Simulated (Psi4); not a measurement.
## Property calculation of PH3

PH3, computed with BP86/jun-cc-pVTZ, RKS (Psi4 1.11).

The geometry comes from this level: PBE0-D4/def2-TZVP.

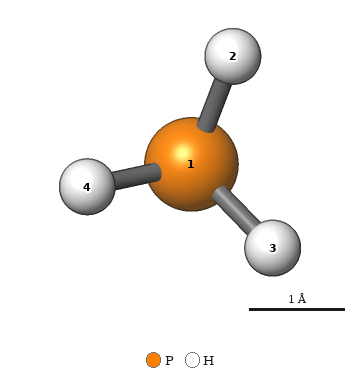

**Figure 1.** The input geometry (ball-and-stick view, seen on its broad side; atoms are numbered from 1 in the order of the input). Bond lengths as drawn: H–P 1.42 Å.

### Summary

```json
{"quantity": "outcome", "value": "converged"}
{"quantity": "total energy", "value": "−343.193939 hartree"}
{"quantity": "basis functions", "value": "85"}
{"quantity": "HOMO", "value": "−6.83 eV"}
{"quantity": "LUMO", "value": "−0.27 eV"}
{"quantity": "dipole moment", "value": "0.62 D"}
{"quantity": "hardware", "value": "1 thread of Intel Xeon @ 2.50GHz (Skylake/Cascade Lake), 16 GiB of memory available, shared host"}
{"quantity": "wall time", "value": "9.9 s"}
{"quantity": "peak memory", "value": "1.1 GiB"}
```

### Input (h3p.dat)
```
memory 1.6 GB

molecule molecule1 {
  P      0.346000    -0.326500    -0.332800
  H      0.630900    -0.034000     1.027000
  H     -1.005500    -0.663000    -0.057200
  H      0.028700     1.023500    -0.636900
  symmetry c1
}

set puream true
set scf_type pk
set dft_radial_points 99
set dft_spherical_points 590

result, w = energy("bp86/jun-cc-pVTZ", return_wfn=True)
oeprop(w, "DIPOLE", "QUADRUPOLE", "MULLIKEN_CHARGES", "LOWDIN_CHARGES")
print_variables()
```

Launched with:
```bash
psi4 -n 1 h3p.dat h3p.out
```

### What the program printed
```
Psi4 1.11 release

   => Loading Basis Set <=

    Name: JUN-CC-PVTZ
    Role: ORBITAL
    Keyword: BASIS

         ---------------------------------------------------------
                                   SCF
                              RKS Reference
                        1 Threads,   1525 MiB Core
         ---------------------------------------------------------

  ==> Geometry <==

    Molecular point group: c1
    Full point group: C1

    Geometry (in Angstrom), charge = 0, multiplicity = 1:

       Center              X                  Y                   Z               Mass
    ------------   -----------------  -----------------  -----------------  -----------------
         P            0.041024776755    -0.038715484097    -0.039465485435    30.973761998420
         H            0.325924776755     0.253784515903     1.320334514565     1.007825032230
         H           -1.310475223245    -0.375215484097     0.236134514565     1.007825032230
         H           -0.276275223245     1.311284515903    -0.343565485435     1.007825032230

  Running in c1 symmetry.

  Rotational constants: A =      4.44589  B =      4.44523  C =      3.93621 [cm^-1]
  Rotational constants: A = 133284.46638  B = 133264.53538  C = 118004.66813 [MHz]
  Nuclear repulsion =   17.542621841641523

  Charge       = 0
  Multiplicity = 1
  Electrons    = 18
  Nalpha       = 9
  Nbeta        = 9

  ==> Algorithm <==

  SCF Algorithm Type is PK.
  DIIS enabled.
  MOM disabled.
  Fractional occupation disabled.
  Guess Type is SAD.
  Energy threshold   = 1.00e-06
  Density threshold  = 1.00e-06
  Integral threshold = 1.00e-12

  ==> Primary Basis <==

  Basis Set: JUN-CC-PVTZ
    Blend: JUN-CC-PVTZ
    Number of shells: 33
    Number of basis functions: 85
    Number of Cartesian functions: 94
    Spherical Harmonics?: true
    Max angular momentum: 3

  ==> DFT Potential <==

   => LibXC <=

    Version 7.1.2

   => Composite Functional: BP86 <=

    BP86 GGA Exchange-Correlation Functional

    Deriv               =              1
    GGA                 =           TRUE
    Meta                =          FALSE

    Exchange Hybrid     =          FALSE
    MP2 Hybrid          =          FALSE

   => Exchange Functionals <=

    1.0000     XC_GGA_X_B88

   => Correlation Functionals <=

    1.0000     XC_GGA_C_P86

   => LibXC Density Thresholds  <==

    XC_GGA_C_P86:  1.00E-15
    XC_GGA_X_B88:  1.00E-15

   => Molecular Quadrature <=

    Radial Scheme          =       TREUTLER
    Pruning Scheme         =           NONE
    Nuclear Scheme         =       TREUTLER

    Blocking Scheme        =         OCTREE
    BS radius alpha        =              1
    Pruning alpha          =              1
    Radial Points          =             99
    Spherical Points       =            590
    Total Points           =         227386
    Total Blocks           =           1693
    Max Points             =            256
    Max Functions          =             85
    Weights Tolerance      =       1.00E-15

  ==> Integral Setup <==

  Using in-core PK algorithm.
   Calculation information:
      Number of atoms:                   4
      Number of AO shells:              33
      Number of primitives:             87
      Number of atomic orbitals:        94
      Number of basis functions:        85

      Integral cutoff                 1.00e-12
      Number of threads:                 1

  Performing in-core PK
  Using 13362680 doubles for integral storage.
  We computed 157641 shell quartets total.
  Whereas there are 157641 unique shell quartets.

  ==> DiskJK: Disk-Based J/K Matrices <==

    J tasked:                  Yes
    K tasked:                   No
    wK tasked:                  No
    Memory [MiB]:              593
    Schwarz Cutoff:          1E-12

  Cached 100.0% of DFT collocation blocks in 0.538 [GiB].

  Minimum eigenvalue in the overlap matrix is 2.6434971835E-03.
  Reciprocal condition number of the overlap matrix is 4.5329183225E-04.
    Using symmetric orthogonalization.

  ==> Pre-Iterations <==

  SCF Guess: Superposition of Atomic Densities via on-the-fly atomic UHF (no occupation information).

   -------------------------
    Irrep   Nso     Nmo
   -------------------------
     A         85      85
   -------------------------
    Total      85      85
   -------------------------

  ==> Iterations <==

                        Total Energy        Delta E     RMS |[F,P]|

   @RKS iter SAD:  -342.94662965984372   -3.42947e+02   0.00000e+00
   @RKS iter   1:  -343.11151144033386   -1.64882e-01   4.72937e-03 DIIS/ADIIS
   @RKS iter   2:  -343.11374617790420   -2.23474e-03   4.51888e-03 DIIS/ADIIS
   @RKS iter   3:  -343.19239768606224   -7.86515e-02   5.11787e-04 DIIS/ADIIS
   @RKS iter   4:  -343.19382854809930   -1.43086e-03   1.37548e-04 DIIS/ADIIS
   @RKS iter   5:  -343.19393786658264   -1.09318e-04   1.49188e-05 DIIS
   @RKS iter   6:  -343.19393891056126   -1.04398e-06   5.22943e-07 DIIS
   @RKS iter   7:  -343.19393891145415   -8.92896e-10   5.57920e-08 DIIS
  Energy and wave function converged.

  ==> Post-Iterations <==

   Electrons on quadrature grid:
      Ntotal   =   18.0000001669 ; deviation = 1.669e-07

    Orbital Energies [Eh]
    ---------------------

    Doubly Occupied:

       1A    -76.380262     2A     -6.317447     3A     -4.534937
       4A     -4.534937     5A     -4.530428     6A     -0.591804
       7A     -0.350065     8A     -0.350034     9A     -0.250981

    Virtual:

      10A     -0.009963    11A     -0.009205    12A     -0.009181
      13A      0.034442    14A      0.034445    15A      0.040268
      16A      0.084922    17A      0.086607    18A      0.086612
      19A      0.154095    20A      0.218228    21A      0.218229
      22A      0.259674    23A      0.259680    24A      0.343320
      25A      0.381776    26A      0.381782    27A      0.383423
      28A      0.383440    29A      0.383547    30A      0.464346
      31A      0.473997    32A      0.645669    33A      0.645697
      34A      0.691730    35A      0.740063    36A      0.740114
      37A      0.921427    38A      0.921469    39A      1.011930
      40A      1.071323    41A      1.071349    42A      1.237654
      43A      1.269421    44A      1.325354    45A      1.325360
      46A      1.384553    47A      1.495384    48A      1.516813
      49A      1.516854    50A      1.599330    51A      1.599385
      52A      1.650327    53A      1.679235    54A      1.679246
      55A      2.030740    56A      2.333659    57A      2.333661
      58A      2.554266    59A      2.632176    60A      2.632179
      61A      3.107941    62A      3.107982    63A      3.114717
      64A      3.170305    65A      3.170360    66A      3.402431
      67A      3.478131    68A      3.478246    69A      3.503092
      70A      3.518967    71A      3.646582    72A      3.646606
      73A      3.656399    74A      3.831001    75A      3.882631
      76A      3.882670    77A      4.063678    78A      4.134447
      79A      4.134483    80A      4.191693    81A      4.207757
      82A      4.207871    83A      4.651434    84A      4.651500
      85A      5.749223

    Final Occupation by Irrep:
              A
    DOCC [     9 ]
    NA   [     9 ]
    NB   [     9 ]

  @RKS Final Energy:  -343.19393891145415

   => Energetics <=

    Nuclear Repulsion Energy =             17.5426218416415232
    One-Electron Energy =                -508.5017599261593091
    Two-Electron Energy =                 172.1030859460613556
    DFT Exchange-Correlation Energy =     -24.3378867729977131
    Empirical Dispersion Energy =           0.0000000000000000
    VV10 Nonlocal Energy =                  0.0000000000000000
    Total Energy =                       -343.1939389114541541

Computation Completed

Properties will be evaluated at   0.000000,   0.000000,   0.000000 [a0]

Properties computed using the SCF density matrix

 Multipole Moments:

 ------------------------------------------------------------------------------------
     Multipole            Electronic (a.u.)      Nuclear  (a.u.)        Total (a.u.)
 ------------------------------------------------------------------------------------

 L = 1.  Multiply by 2.5417464519 to convert [e a0] to [Debye]
 Dipole X            :          1.0742852           -1.2197313           -0.1454461
 Dipole Y            :         -1.0137794            1.1510724            0.1372930
 Dipole Z            :         -1.0335300            1.1733711            0.1398411
 Magnitude           :                                                    0.2440481

 ------------------------------------------------------------------------------------

	total time  =          8 seconds =       0.13 minutes

Properties will be evaluated at   0.000000,   0.000000,   0.000000 [a0]
OEProp: No title given, name of density matrix used for the following properties is 'SCF density'

 Multipole Moments:

 ------------------------------------------------------------------------------------
     Multipole            Electronic (a.u.)      Nuclear  (a.u.)        Total (a.u.)
 ------------------------------------------------------------------------------------

 L = 1.  Multiply by 2.5417464519 to convert [e a0] to [Debye]
 Dipole X            :          1.0742852           -1.2197313           -0.1454461
 Dipole Y            :         -1.0137794            1.1510724            0.1372930
 Dipole Z            :         -1.0335300            1.1733711            0.1398411
 Magnitude           :                                                    0.2440481

 L = 2.  Multiply by 1.3450342976 to convert [e a0^2] to [Debye ang]
 Quadrupole XX       :        -18.4414504            6.8748203          -11.5666301
 Quadrupole XY       :         -0.1515989            0.6725223            0.5209234
 Quadrupole XZ       :         -0.1532945            0.6839089            0.5306144
 Quadrupole YY       :        -18.4594874            6.9533762          -11.5061112
 Quadrupole YZ       :          0.1457040           -0.6467702           -0.5010661
 Quadrupole ZZ       :        -18.4545341            6.9294472          -11.5250869
 Traceless XX        :          0.0103736           -0.0443943           -0.0340207
 Traceless YY        :         -0.0076634            0.0341616            0.0264982
 Traceless ZZ        :         -0.0027102            0.0102326            0.0075225

 ------------------------------------------------------------------------------------
  Mulliken Charges: (a.u.)
   Center  Symbol    Alpha    Beta     Spin     Total
       1     P     7.60139  7.60139  0.00000 -0.20279
       2     H     0.46621  0.46621  0.00000  0.06759
       3     H     0.46620  0.46620  0.00000  0.06759
       4     H     0.46620  0.46620  0.00000  0.06760

   Total alpha =  9.00000, Total beta =  9.00000, Total charge =  0.00000

  Lowdin Charges: (a.u.)
   Center  Symbol    Alpha    Beta     Spin     Total
       1     P     7.41055  7.41055  0.00000  0.17889
       2     H     0.52981  0.52981  0.00000 -0.05962
       3     H     0.52981  0.52981  0.00000 -0.05963
       4     H     0.52982  0.52982  0.00000 -0.05964

  Total alpha =  9.00000, Total beta =  9.00000, Total charge =  0.00000

  Variable Map:
  ----------------------------------------------------------------------------
  "CURRENT ENERGY"              =>    -343.193938911454
  "CURRENT REFERENCE ENERGY"    =>    -343.193938911454
  "DD SOLVATION ENERGY"         =>       0.000000000000
  "DFT FUNCTIONAL TOTAL ENERGY" =>    -343.193938911454
  "DFT TOTAL ENERGY"            =>    -343.193938911454
  "DFT VV10 ENERGY"             =>       0.000000000000
  "DFT XC ENERGY"               =>     -24.337886772998
  "GRID ELECTRONS ALPHA"        =>       9.000000083461
  "GRID ELECTRONS BETA"         =>       9.000000083461
  "GRID ELECTRONS TOTAL"        =>      18.000000166922
  "NUCLEAR REPULSION ENERGY"    =>      17.542621841642
  "ONE-ELECTRON ENERGY"         =>    -508.501759926159
  "PCM POLARIZATION ENERGY"     =>       0.000000000000
  "PE ENERGY"                   =>       0.000000000000
  "SCF ITERATION ENERGY"        =>    -343.193938911454
  "SCF ITERATIONS"              =>       7.000000000000
  "SCF TOTAL ENERGY"            =>    -343.193938911454
  "TWO-ELECTRON ENERGY"         =>     172.103085946061
  "XC GRID RADIAL POINTS"       =>      99.000000000000
  "XC GRID SPHERICAL POINTS"    =>     590.000000000000
  "XC GRID TOTAL POINTS"        =>  227386.000000000000

  Array Variable Map:
  ----------------------------------------------------------------------------
  "CURRENT DIPOLE"              =>      -0.145446098386 ... 0.139841090964 1 by 3
  "DIPOLE"                      =>      -0.145446098386 ... 0.139841090964 1 by 3
  "QUADRUPOLE"                  =>     -11.566630117260 ... -11.525086932441 1 by 6
  "SCF DIPOLE"                  =>      -0.145446098386 ... 0.139841090964 1 by 3
  "SCF TOTAL ENERGIES"          =>    -342.946629659844 ... -343.193938911454 1 by 8

    Psi4 run time: 0:00:08.31
```

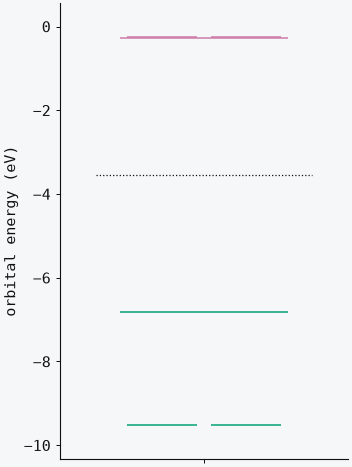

**Figure 2.** Orbital energies near the frontier; the dotted line parts filled from empty levels, and levels within 0.02 eV of each other stand side by side. Highest filled −6.83 eV, lowest empty −0.27 eV, 6.56 eV apart.

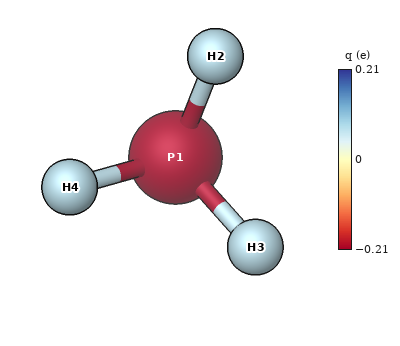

**Figure 3.** Mulliken charges, as the colour of each atom (ball-and-stick view, seen on its broad side; atoms are numbered from 1 in the order of the input; Mulliken charges depend strongly on the basis). By element: P −0.20 and H +0.07 e.
